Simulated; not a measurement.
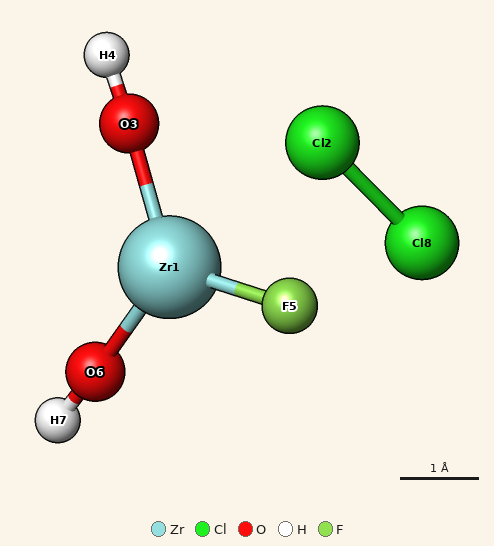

*The starting structure (ball-and-stick view, seen at a tilt; atoms are numbered from 1 in the order of the input). Sticks mark near contacts.*

Bond lengths as drawn: Cl–Cl 2.02 Å, F–Zr 1.94 Å, H–O 0.94 Å and O–Zr 1.94 Å.

# Molecular dynamics, with input and output: ZrH2Cl2O2F (part 1 of 3)

The run: molecular dynamics of ZrH2Cl2O2F, multiplicity 2. Method and program: UHF/def2-SVP.

It belongs to a series of runs on one base structure; here: dynamics from the highest image of the converged band. Figures and captions count atoms from 1; the log counts them from 0 in places.

Input file
```yaml
crystal:
  periodic: [false, false, false]
  atoms:
    - { symbol: Zr, position_ang: [-0.157006, -0.11302, -0.618985] }
    - { symbol: Cl, position_ang: [1.079553, -0.153055, 3.615329] }
    - { symbol: O, position_ang: [1.772459, -0.299912, -0.634018] }
    - { symbol: H, position_ang: [2.702717, -0.425642, -0.661403] }
    - { symbol: F, position_ang: [-0.946935, 1.658313, -0.718168] }
    - { symbol: O, position_ang: [-1.30385, -1.661661, -0.425369] }
    - { symbol: H, position_ang: [-1.828253, -2.434478, -0.326565] }
    - { symbol: Cl, position_ang: [-0.435486, 0.249154, 4.888376] }
magnetization:
  spin_polarized: true
  initial_magnetization: 1
basis:
  gaussian: { orbitals: def2-SVP }
hamiltonian:
  xc: hf
md:
  timestep: 0.5
  n_steps: 200
  ensemble: nve
  temperature: 100.0
  initial_velocities: maxwell_boltzmann
  seed: 8641
```

Machine: 4 threads of Arm Neoverse V1, 24 GiB of memory available, shared host.

Run as:
```bash
dft run input.yaml --threads 4 --pin off --max-ram 5120MiB --backend cpu --events-out ev --progress --plain --runs-dir out
```

What the program printed
```
Engine: dft, aarch64-unknown-linux-gnu
Functional definition: HF
  exchange = exact_x
  correlation = 0
1215 factors; integrals over basis functions are off by at most 6.3e-4 eV
mean field evaluation 1: about -33067.1400 eV, gradient 4.4e1 eV
mean field evaluation 2: about -33067.2673 eV, gradient 4.4e1 eV
mean field evaluation 4: about -33075.5364 eV, gradient 3.0e0 eV
mean field evaluation 8: about -33075.9225 eV, gradient 4.5e-1 eV
mean field evaluation 16: about -33064.9105 eV, gradient 5.5e1 eV
mean field evaluation 32: about -33075.3024 eV, gradient 1.8e0 eV
mean field evaluation 64: about -33064.1068 eV, gradient 4.5e1 eV
mean field -33075.92491912 eV, -1215.5178211105 hartree, gradient 1.7e-5 eV, S^2 0.754153; 0 other end points of the search recorded, 0 dependent functions left out
the calculation of the forces begins
reference -33075.92491912 eV, -1215.5178211105 hartree; 37, 36 occupied and 82, 83 virtual orbitals, 1215 factors
md step     0: t =     0.00 fs  T =   100.0 K  F+E_penalty+E_count = -33075.92491912 eV  E_kin = 0.077556 eV  conserved = -33075.84736312 eV  (160 SCF iters)
these checks for a lower state are left out or cut short: starts, cluster_reference, orbital_swaps, neighbouring_geometries, increment
1215 factors; integrals over basis functions are off by at most 6.4e-4 eV
mean field -33075.92404907 eV, -1215.5177891366 hartree, gradient 1.7e-5 eV, S^2 0.754155; 0 other end points of the search recorded, 0 dependent functions left out
the calculation of the forces begins
reference -33075.92404907 eV, -1215.5177891366 hartree; 37, 36 occupied and 82, 83 virtual orbitals, 1215 factors
md step     1: t =     0.50 fs  T =    98.9 K  F+E_penalty+E_count = -33075.92404907 eV  E_kin = 0.076713 eV  conserved = -33075.84733651 eV  (93 SCF iters)
[... from here on the SCF iterations and repeated set-up lines of each step are left out, up to the last step ...]
md step     2: t =     1.00 fs  T =    96.1 K  F+E_penalty+E_count = -33075.92181954 eV  E_kin = 0.074553 eV  conserved = -33075.84726687 eV  (83 SCF iters)
md step     3: t =     1.50 fs  T =    93.0 K  F+E_penalty+E_count = -33075.91932325 eV  E_kin = 0.072127 eV  conserved = -33075.84719655 eV  (86 SCF iters)
md step     4: t =     2.00 fs  T =    90.9 K  F+E_penalty+E_count = -33075.91766513 eV  E_kin = 0.070500 eV  conserved = -33075.84716476 eV  (80 SCF iters)
md step     5: t =     2.50 fs  T =    90.5 K  F+E_penalty+E_count = -33075.91734686 eV  E_kin = 0.070158 eV  conserved = -33075.84718849 eV  (91 SCF iters)
md step     6: t =     3.00 fs  T =    91.2 K  F+E_penalty+E_count = -33075.91799884 eV  E_kin = 0.070744 eV  conserved = -33075.84725491 eV  (91 SCF iters)
md step     7: t =     3.50 fs  T =    91.9 K  F+E_penalty+E_count = -33075.91858295 eV  E_kin = 0.071256 eV  conserved = -33075.84732667 eV  (90 SCF iters)
md step     8: t =     4.00 fs  T =    91.1 K  F+E_penalty+E_count = -33075.91797888 eV  E_kin = 0.070619 eV  conserved = -33075.84735975 eV  (91 SCF iters)
md step     9: t =     4.50 fs  T =    88.1 K  F+E_penalty+E_count = -33075.91566561 eV  E_kin = 0.068336 eV  conserved = -33075.84732937 eV  (87 SCF iters)
md step    10: t =     5.00 fs  T =    83.6 K  F+E_penalty+E_count = -33075.91209464 eV  E_kin = 0.064844 eV  conserved = -33075.84725043 eV  (88 SCF iters)
md step    11: t =     5.50 fs  T =    79.0 K  F+E_penalty+E_count = -33075.90845358 eV  E_kin = 0.061280 eV  conserved = -33075.84717366 eV  (88 SCF iters)
md step    12: t =     6.00 fs  T =    75.7 K  F+E_penalty+E_count = -33075.90589543 eV  E_kin = 0.058744 eV  conserved = -33075.84715184 eV  (84 SCF iters)
md step    13: t =     6.50 fs  T =    74.2 K  F+E_penalty+E_count = -33075.90474607 eV  E_kin = 0.057547 eV  conserved = -33075.84719926 eV  (83 SCF iters)
md step    14: t =     7.00 fs  T =    73.5 K  F+E_penalty+E_count = -33075.90428994 eV  E_kin = 0.057009 eV  conserved = -33075.84728051 eV  (82 SCF iters)
md step    15: t =     7.50 fs  T =    72.2 K  F+E_penalty+E_count = -33075.90329870 eV  E_kin = 0.055960 eV  conserved = -33075.84733903 eV  (84 SCF iters)
md step    16: t =     8.00 fs  T =    69.0 K  F+E_penalty+E_count = -33075.90088485 eV  E_kin = 0.053547 eV  conserved = -33075.84733828 eV  (82 SCF iters)
md step    17: t =     8.50 fs  T =    64.2 K  F+E_penalty+E_count = -33075.89706418 eV  E_kin = 0.049782 eV  conserved = -33075.84728227 eV  (81 SCF iters)
md step    18: t =     9.00 fs  T =    58.7 K  F+E_penalty+E_count = -33075.89270534 eV  E_kin = 0.045499 eV  conserved = -33075.84720666 eV  (80 SCF iters)
md step    19: t =     9.50 fs  T =    53.9 K  F+E_penalty+E_count = -33075.88898472 eV  E_kin = 0.041830 eV  conserved = -33075.84715471 eV  (81 SCF iters)
md step    20: t =    10.00 fs  T =    51.0 K  F+E_penalty+E_count = -33075.88671320 eV  E_kin = 0.039559 eV  conserved = -33075.84715445 eV  (83 SCF iters)
md step    21: t =    10.50 fs  T =    49.9 K  F+E_penalty+E_count = -33075.88589582 eV  E_kin = 0.038690 eV  conserved = -33075.84720596 eV  (89 SCF iters)
md step    22: t =    11.00 fs  T =    49.6 K  F+E_penalty+E_count = -33075.88573180 eV  E_kin = 0.038451 eV  conserved = -33075.84728105 eV  (89 SCF iters)
md step    23: t =    11.50 fs  T =    48.6 K  F+E_penalty+E_count = -33075.88505925 eV  E_kin = 0.037724 eV  conserved = -33075.84733574 eV  (82 SCF iters)
md step    24: t =    12.00 fs  T =    46.0 K  F+E_penalty+E_count = -33075.88303942 eV  E_kin = 0.035706 eV  conserved = -33075.84733374 eV  (79 SCF iters)
md step    25: t =    12.50 fs  T =    41.8 K  F+E_penalty+E_count = -33075.87970946 eV  E_kin = 0.032438 eV  conserved = -33075.84727147 eV  (84 SCF iters)
md step    26: t =    13.00 fs  T =    37.2 K  F+E_penalty+E_count = -33075.87602490 eV  E_kin = 0.028838 eV  conserved = -33075.84718666 eV  (82 SCF iters)
md step    27: t =    13.50 fs  T =    33.7 K  F+E_penalty+E_count = -33075.87327680 eV  E_kin = 0.026140 eV  conserved = -33075.84713662 eV  (82 SCF iters)
md step    28: t =    14.00 fs  T =    32.3 K  F+E_penalty+E_count = -33075.87222438 eV  E_kin = 0.025068 eV  conserved = -33075.84715626 eV  (82 SCF iters)
md step    29: t =    14.50 fs  T =    32.7 K  F+E_penalty+E_count = -33075.87257038 eV  E_kin = 0.025340 eV  conserved = -33075.84723045 eV  (83 SCF iters)
md step    30: t =    15.00 fs  T =    33.4 K  F+E_penalty+E_count = -33075.87318594 eV  E_kin = 0.025879 eV  conserved = -33075.84730666 eV  (83 SCF iters)
md step    31: t =    15.50 fs  T =    33.0 K  F+E_penalty+E_count = -33075.87290113 eV  E_kin = 0.025566 eV  conserved = -33075.84733525 eV  (80 SCF iters)
md step    32: t =    16.00 fs  T =    30.9 K  F+E_penalty+E_count = -33075.87126399 eV  E_kin = 0.023962 eV  conserved = -33075.84730188 eV  (82 SCF iters)
md step    33: t =    16.50 fs  T =    27.8 K  F+E_penalty+E_count = -33075.86877345 eV  E_kin = 0.021543 eV  conserved = -33075.84723067 eV  (83 SCF iters)
md step    34: t =    17.00 fs  T =    25.0 K  F+E_penalty+E_count = -33075.86651969 eV  E_kin = 0.019355 eV  conserved = -33075.84716465 eV  (84 SCF iters)
md step    35: t =    17.50 fs  T =    23.7 K  F+E_penalty+E_count = -33075.86552146 eV  E_kin = 0.018381 eV  conserved = -33075.84714070 eV  (88 SCF iters)
md step    36: t =    18.00 fs  T =    24.5 K  F+E_penalty+E_count = -33075.86614918 eV  E_kin = 0.018977 eV  conserved = -33075.84717201 eV  (198 SCF iters)
md step    37: t =    18.50 fs  T =    26.7 K  F+E_penalty+E_count = -33075.86791791 eV  E_kin = 0.020676 eV  conserved = -33075.84724219 eV  (84 SCF iters)
md step    38: t =    19.00 fs  T =    28.9 K  F+E_penalty+E_count = -33075.86974699 eV  E_kin = 0.022435 eV  conserved = -33075.84731196 eV  (82 SCF iters)
md step    39: t =    19.50 fs  T =    30.0 K  F+E_penalty+E_count = -33075.87057286 eV  E_kin = 0.023234 eV  conserved = -33075.84733852 eV  (84 SCF iters)
md step    40: t =    20.00 fs  T =    29.3 K  F+E_penalty+E_count = -33075.87000682 eV  E_kin = 0.022705 eV  conserved = -33075.84730146 eV  (81 SCF iters)
md step    41: t =    20.50 fs  T =    27.6 K  F+E_penalty+E_count = -33075.86863489 eV  E_kin = 0.021414 eV  conserved = -33075.84722109 eV  (81 SCF iters)
md step    42: t =    21.00 fs  T =    26.5 K  F+E_penalty+E_count = -33075.86769391 eV  E_kin = 0.020543 eV  conserved = -33075.84715065 eV  (85 SCF iters)
md step    43: t =    21.50 fs  T =    27.2 K  F+E_penalty+E_count = -33075.86825868 eV  E_kin = 0.021119 eV  conserved = -33075.84714003 eV  (84 SCF iters)
md step    44: t =    22.00 fs  T =    30.0 K  F+E_penalty+E_count = -33075.87049066 eV  E_kin = 0.023294 eV  conserved = -33075.84719704 eV  (85 SCF iters)
md step    45: t =    22.50 fs  T =    33.8 K  F+E_penalty+E_count = -33075.87352029 eV  E_kin = 0.026239 eV  conserved = -33075.84728137 eV  (84 SCF iters)
md step    46: t =    23.00 fs  T =    37.0 K  F+E_penalty+E_count = -33075.87605285 eV  E_kin = 0.028716 eV  conserved = -33075.84733663 eV  (84 SCF iters)
md step    47: t =    23.50 fs  T =    38.5 K  F+E_penalty+E_count = -33075.87722572 eV  E_kin = 0.029895 eV  conserved = -33075.84733050 eV  (92 SCF iters)
md step    48: t =    24.00 fs  T =    38.5 K  F+E_penalty+E_count = -33075.87711334 eV  E_kin = 0.029842 eV  conserved = -33075.84727159 eV  (93 SCF iters)
md step    49: t =    24.50 fs  T =    37.9 K  F+E_penalty+E_count = -33075.87660989 eV  E_kin = 0.029412 eV  conserved = -33075.84719783 eV  (93 SCF iters)
md step    50: t =    25.00 fs  T =    38.3 K  F+E_penalty+E_count = -33075.87685046 eV  E_kin = 0.029699 eV  conserved = -33075.84715177 eV  (90 SCF iters)
md step    51: t =    25.50 fs  T =    40.5 K  F+E_penalty+E_count = -33075.87854836 eV  E_kin = 0.031390 eV  conserved = -33075.84715871 eV  (92 SCF iters)
md step    52: t =    26.00 fs  T =    44.3 K  F+E_penalty+E_count = -33075.88159692 eV  E_kin = 0.034382 eV  conserved = -33075.84721535 eV  (91 SCF iters)
md step    53: t =    26.50 fs  T =    48.8 K  F+E_penalty+E_count = -33075.88512166 eV  E_kin = 0.037831 eV  conserved = -33075.84729090 eV  (92 SCF iters)
md step    54: t =    27.00 fs  T =    52.4 K  F+E_penalty+E_count = -33075.88796282 eV  E_kin = 0.040622 eV  conserved = -33075.84734108 eV  (91 SCF iters)
md step    55: t =    27.50 fs  T =    54.2 K  F+E_penalty+E_count = -33075.88936066 eV  E_kin = 0.042028 eV  conserved = -33075.84733246 eV  (90 SCF iters)
md step    56: t =    28.00 fs  T =    54.4 K  F+E_penalty+E_count = -33075.88946077 eV  E_kin = 0.042194 eV  conserved = -33075.84726653 eV  (99 SCF iters)
md step    57: t =    28.50 fs  T =    54.3 K  F+E_penalty+E_count = -33075.88927695 eV  E_kin = 0.042092 eV  conserved = -33075.84718518 eV  (101 SCF iters)
md step    58: t =    29.00 fs  T =    55.3 K  F+E_penalty+E_count = -33075.89004650 eV  E_kin = 0.042901 eV  conserved = -33075.84714528 eV  (92 SCF iters)
md step    59: t =    29.50 fs  T =    58.3 K  F+E_penalty+E_count = -33075.89237172 eV  E_kin = 0.045196 eV  conserved = -33075.84717599 eV  (90 SCF iters)
md step    60: t =    30.00 fs  T =    62.6 K  F+E_penalty+E_count = -33075.89578133 eV  E_kin = 0.048525 eV  conserved = -33075.84725624 eV  (90 SCF iters)
md step    61: t =    30.50 fs  T =    66.7 K  F+E_penalty+E_count = -33075.89905318 eV  E_kin = 0.051723 eV  conserved = -33075.84733047 eV  (92 SCF iters)
md step    62: t =    31.00 fs  T =    69.2 K  F+E_penalty+E_count = -33075.90104717 eV  E_kin = 0.053695 eV  conserved = -33075.84735235 eV  (91 SCF iters)
md step    63: t =    31.50 fs  T =    69.8 K  F+E_penalty+E_count = -33075.90142260 eV  E_kin = 0.054110 eV  conserved = -33075.84731243 eV  (83 SCF iters)
md step    64: t =    32.00 fs  T =    69.1 K  F+E_penalty+E_count = -33075.90079240 eV  E_kin = 0.053554 eV  conserved = -33075.84723883 eV  (80 SCF iters)
md step    65: t =    32.50 fs  T =    68.5 K  F+E_penalty+E_count = -33075.90029834 eV  E_kin = 0.053123 eV  conserved = -33075.84717553 eV  (93 SCF iters)
md step    66: t =    33.00 fs  T =    69.3 K  F+E_penalty+E_count = -33075.90092880 eV  E_kin = 0.053771 eV  conserved = -33075.84715762 eV  (81 SCF iters)
md step    67: t =    33.50 fs  T =    71.9 K  F+E_penalty+E_count = -33075.90296678 eV  E_kin = 0.055772 eV  conserved = -33075.84719486 eV  (84 SCF iters)
md step    68: t =    34.00 fs  T =    75.5 K  F+E_penalty+E_count = -33075.90583495 eV  E_kin = 0.058568 eV  conserved = -33075.84726731 eV  (84 SCF iters)
md step    69: t =    34.50 fs  T =    78.8 K  F+E_penalty+E_count = -33075.90840939 eV  E_kin = 0.061076 eV  conserved = -33075.84733383 eV  (80 SCF iters)
md step    70: t =    35.00 fs  T =    80.3 K  F+E_penalty+E_count = -33075.90966148 eV  E_kin = 0.062309 eV  conserved = -33075.84735277 eV  (85 SCF iters)
md step    71: t =    35.50 fs  T =    79.9 K  F+E_penalty+E_count = -33075.90929739 eV  E_kin = 0.061989 eV  conserved = -33075.84730822 eV  (91 SCF iters)
md step    72: t =    36.00 fs  T =    78.4 K  F+E_penalty+E_count = -33075.90799142 eV  E_kin = 0.060765 eV  conserved = -33075.84722594 eV  (89 SCF iters)
md step    73: t =    36.50 fs  T =    77.1 K  F+E_penalty+E_count = -33075.90698477 eV  E_kin = 0.059823 eV  conserved = -33075.84716135 eV  (80 SCF iters)
md step    74: t =    37.00 fs  T =    77.5 K  F+E_penalty+E_count = -33075.90724689 eV  E_kin = 0.060086 eV  conserved = -33075.84716061 eV  (82 SCF iters)
md step    75: t =    37.50 fs  T =    79.4 K  F+E_penalty+E_count = -33075.90878509 eV  E_kin = 0.061561 eV  conserved = -33075.84722431 eV  (84 SCF iters)
md step    76: t =    38.00 fs  T =    81.7 K  F+E_penalty+E_count = -33075.91063645 eV  E_kin = 0.063329 eV  conserved = -33075.84730722 eV  (82 SCF iters)
md step    77: t =    38.50 fs  T =    82.8 K  F+E_penalty+E_count = -33075.91154644 eV  E_kin = 0.064192 eV  conserved = -33075.84735394 eV  (79 SCF iters)
md step    78: t =    39.00 fs  T =    81.8 K  F+E_penalty+E_count = -33075.91080884 eV  E_kin = 0.063471 eV  conserved = -33075.84733756 eV  (82 SCF iters)
md step    79: t =    39.50 fs  T =    79.2 K  F+E_penalty+E_count = -33075.90868446 eV  E_kin = 0.061412 eV  conserved = -33075.84727228 eV  (80 SCF iters)
md step    80: t =    40.00 fs  T =    76.1 K  F+E_penalty+E_count = -33075.90619265 eV  E_kin = 0.058994 eV  conserved = -33075.84719862 eV  (85 SCF iters)
md step    81: t =    40.50 fs  T =    73.9 K  F+E_penalty+E_count = -33075.90448653 eV  E_kin = 0.057328 eV  conserved = -33075.84715810 eV  (80 SCF iters)
md step    82: t =    41.00 fs  T =    73.5 K  F+E_penalty+E_count = -33075.90420242 eV  E_kin = 0.057030 eV  conserved = -33075.84717251 eV  (177 SCF iters)
md step    83: t =    41.50 fs  T =    74.6 K  F+E_penalty+E_count = -33075.90511668 eV  E_kin = 0.057883 eV  conserved = -33075.84723405 eV  (80 SCF iters)
md step    84: t =    42.00 fs  T =    76.0 K  F+E_penalty+E_count = -33075.90626848 eV  E_kin = 0.058960 eV  conserved = -33075.84730856 eV  (79 SCF iters)
md step    85: t =    42.50 fs  T =    76.3 K  F+E_penalty+E_count = -33075.90649705 eV  E_kin = 0.059145 eV  conserved = -33075.84735157 eV  (79 SCF iters)
md step    86: t =    43.00 fs  T =    74.5 K  F+E_penalty+E_count = -33075.90513406 eV  E_kin = 0.057801 eV  conserved = -33075.84733264 eV  (78 SCF iters)
md step    87: t =    43.50 fs  T =    71.2 K  F+E_penalty+E_count = -33075.90245853 eV  E_kin = 0.055199 eV  conserved = -33075.84725967 eV  (84 SCF iters)
md step    88: t =    44.00 fs  T =    67.6 K  F+E_penalty+E_count = -33075.89956976 eV  E_kin = 0.052391 eV  conserved = -33075.84717907 eV  (84 SCF iters)
```

The run behind this (8 atoms in its input) took 6.5 min on 4 threads of Arm Neoverse V1. The machine was shared with other jobs. The program was a development build.
